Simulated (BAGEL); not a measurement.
# HF/6-31G(d) (density fitting with qzvpp-jkfit, spherical functions) run of C2H4P2 (SMILES [H]/P=P/C=C)

Aim: the electronic atomisation energy of C2H4P2 at HF/6-31G* (density fitting with qzvpp-jkfit, spherical functions), from 4 runs. 

Program for the calculation: BAGEL 1.2.2.

13 further runs of the same task are left out: 3 that didn't finish, 10 set aside as unsound or not needed.

**1. The molecule**

C2H4P2: 8 atoms, total charge 0, spin state singlet. SMILES: `[H]/P=P/C=C`. Geometry: relaxed at GFN2-xTB. This is one conformer, not always the lowest.

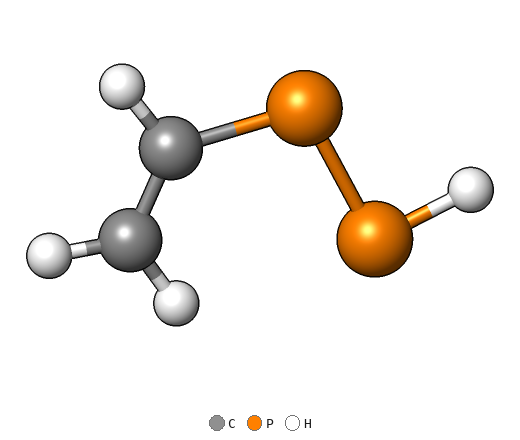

Viewed from a chosen angle; carbon grey, phosphorus orange, hydrogen white.

**2. The energy at HF/6-31G(d) (density fitting with qzvpp-jkfit, spherical functions)**

job.json reads:

```json
{ "bagel" : [

{
  "title" : "molecule",
  "basis" : "6-31gs.json",
  "df_basis" : "qzvpp-jkfit",
  "angstrom" : "true",
  "geometry" : [
    { "atom" : "C", "xyz" : [      -0.330130,       1.100510,      -0.711130 ] },
    { "atom" : "C", "xyz" : [       0.712510,       0.690610,       0.000190 ] },
    { "atom" : "P", "xyz" : [       0.910870,      -0.891600,       0.863310 ] },
    { "atom" : "P", "xyz" : [      -0.857490,      -1.829190,       0.526090 ] },
    { "atom" : "H", "xyz" : [      -0.344610,       2.066240,      -1.191290 ] },
    { "atom" : "H", "xyz" : [      -1.208170,       0.485640,      -0.838280 ] },
    { "atom" : "H", "xyz" : [       1.576860,       1.337360,       0.103740 ] },
    { "atom" : "H", "xyz" : [      -0.459840,      -2.959570,       1.247380 ] }
  ]
},

{
  "title" : "hf"
},

{
  "title" : "print",
  "file" : "orbitals.molden",
  "orbitals" : "true"
}

]}
```

The basis set 6-31G* is read from a file made from the Basis Set Exchange's data (not shown).

Launch:

```bash
$ BAGEL_NUM_THREADS=1 BAGEL job.json > job.out
```

Output:

```text
* using 1 threads per process

  ===============================================================
  ===============================================================

  *** Geometry ***

  { "atom" : "C", "xyz" : [     -0.623855,      2.079662,     -1.343841 ] },
  { "atom" : "C", "xyz" : [      1.346449,      1.305064,      0.000359 ] },
  { "atom" : "P", "xyz" : [      1.721295,     -1.684880,      1.631419 ] },
  { "atom" : "P", "xyz" : [     -1.620421,     -3.456668,      0.994166 ] },
  { "atom" : "H", "xyz" : [     -0.651219,      3.904628,     -2.251212 ] },
  { "atom" : "H", "xyz" : [     -2.283110,      0.917727,     -1.584120 ] },
  { "atom" : "H", "xyz" : [      2.979834,      2.527244,      0.196040 ] },
  { "atom" : "H", "xyz" : [     -0.868972,     -5.592777,      2.357207 ] },

  Number of auxiliary basis functions:      478

  Since a DF basis is specified, we compute 2- and 3-index integrals:
    o Being stored without compression. Storage requirement is 0.020 GB

  Number of basis functions:       72
  Number of electrons      :       46

    * METHOD: MOLECULE                             0.20

  *** RHF ***

  === Nuclear Repulsion ===
   186.0795194925

      * DIIS with orbital gradients will be used.

  === RHF iteration (6-31gs.json) ===
      0       -759.36707086          0.01223323           0.06
      1       -759.43325328          0.00447630           0.06
      2       -759.44234554          0.00150803           0.06
      3       -759.44372384          0.00019223           0.06
      4       -759.44376696          0.00011161           0.06
      5       -759.44377713          0.00003068           0.06
      6       -759.44377886          0.00001461           0.06
      7       -759.44377929          0.00000705           0.06
      8       -759.44377945          0.00000229           0.06
      9       -759.44377947          0.00000075           0.06
     10       -759.44377947          0.00000029           0.06
     11       -759.44377947          0.00000013           0.06
     12       -759.44377947          0.00000005           0.06
     13       -759.44377947          0.00000002           0.06
     14       -759.44377947          0.00000001           0.05
     15       -759.44377947          0.00000001           0.06
    * SCF iteration converged.

    * Permanent dipole moment:
           (   -0.015249,    -0.492819,     0.242718) a.u.

    * METHOD: HF                                   1.04

    * METHOD: PRINT                                0.01

  ===============================================================
```

It took 1.4 s on 1 thread of Arm Neoverse V2, shared host; peak memory 0.1 GiB.

**3. The C atom at the same level**

input.json reads:

```json
{ "bagel" : [

{
  "title" : "molecule",
  "basis" : "6-31gs.json",
  "df_basis" : "qzvpp-jkfit",
  "angstrom" : "true",
  "geometry" : [
    { "atom" : "C", "xyz" : [    0.000000,    0.000000,    0.000000 ] }
  ]
},
{ "title" : "uhf", "nopen" : 2 },
{ "title" : "print", "file" : "orbitals.molden", "orbitals" : "true" }

]}
```

The basis set 6-31G* is read from a file made from the Basis Set Exchange's data (not shown).

Run the same way, it converges to -37.68057 Eh (log not shown).

**4. The H atom at the same level**

hf.json reads:

```json
{ "bagel": [

{
  "title": "molecule",
  "basis": "6-31gs.json",
  "df_basis": "qzvpp-jkfit",
  "angstrom": true,
  "geometry": [
    { "atom": "H", "xyz": [    0.000000,    0.000000,    0.000000 ] }
  ]
},
{
  "title": "uhf",
  "nopen": 1
},
{
  "title": "print",
  "file": "orbitals.molden",
  "orbitals": true
}

]}
```

The basis set 6-31G* is read from a file made from the Basis Set Exchange's data (not shown).

Run the same way, it converges to -0.49823 Eh (log not shown).

**5. The P atom at the same level**

input.json reads:

```json
{ "bagel" : [

{
  "title" : "molecule",
  "basis" : "6-31gs.json",
  "df_basis" : "qzvpp-jkfit",
  "angstrom" : true,
  "geometry" : [
    { "atom" : "P", "xyz" : [       0.000000,       0.000000,       0.000000 ] }
  ]
},

{
  "title" : "uhf",
  "nopen" : 3
},

{
  "title" : "print",
  "file" : "orbitals.molden",
  "orbitals" : true
}

]}
```

The basis set 6-31G* is read from a file made from the Basis Set Exchange's data (not shown).

Launch:

```bash
$ BAGEL_NUM_THREADS=1 BAGEL input.json > input.out
```

Output:

```text
* using 1 threads per process

  ===============================================================
  ===============================================================

  *** Geometry ***

  { "atom" : "P", "xyz" : [      0.000000,      0.000000,      0.000000 ] },

  Number of auxiliary basis functions:      128

  Since a DF basis is specified, we compute 2- and 3-index integrals:
    o Being stored without compression. Storage requirement is 0.000 GB

  Number of basis functions:       18
  Number of electrons      :       15

    * METHOD: MOLECULE                             0.01

  *** Open-shell HF ***

  === Nuclear Repulsion ===
     0.0000000000

      * DIIS with orbital gradients will be used.

  === UHF iteration (6-31gs.json) ===
      0       -340.67915217          0.00876583           0.00
      1       -340.68813308          0.00256196           0.00
      2       -340.68889473          0.00084343           0.00
      3       -340.68903506          0.00009799           0.00
      4       -340.68904028          0.00001335           0.00
      5       -340.68904053          0.00000138           0.00
      6       -340.68904053          0.00000005           0.00
      7       -340.68904053          0.00000000           0.00
    * SCF iteration converged.

    * S^2 (UHF) is 3.7502

    * Permanent dipole moment:
           (    0.000000,     0.000000,     0.000000) a.u.

    * METHOD: UHF                                  0.03

    * METHOD: PRINT                                0.00

  ===============================================================
```

It took 0.2 s on 1 thread of Arm Neoverse V2, shared host.

**6. Results**

At HF/6-31G* (density fitting with qzvpp-jkfit, spherical functions):

| quantity | value |
| --- | --- |
| molecule: total energy | -759.44378 Eh |
| molecule: dipole moment | 1.40 D |
| molecule: HOMO energy | -8.70 eV |
| molecule: LUMO energy | 0.19 eV |
| molecule: HOMO–LUMO gap | 8.90 eV |
| C atom: total energy | -37.68057 Eh |
| C atom: dipole moment | 0.00 D |
| C atom: ⟨S²⟩ | 2.005 |
| H atom: total energy | -0.49823 Eh |
| H atom: dipole moment | 0.00 D |
| H atom: ⟨S²⟩ | 0.750 |
| P atom: total energy | -340.68904 Eh |
| P atom: dipole moment | 0.00 D |
| P atom: ⟨S²⟩ | 3.750 |
| electronic atomisation energy | 19.364 eV |

Taking the molecule apart into free atoms costs 19.36 eV (1868 kJ/mol), before zero-point energy and without spin-orbit coupling. Hartree–Fock lacks the correlation of the bonding pairs, which as a rule makes this value much too low; in minimal bases other errors can mask that.
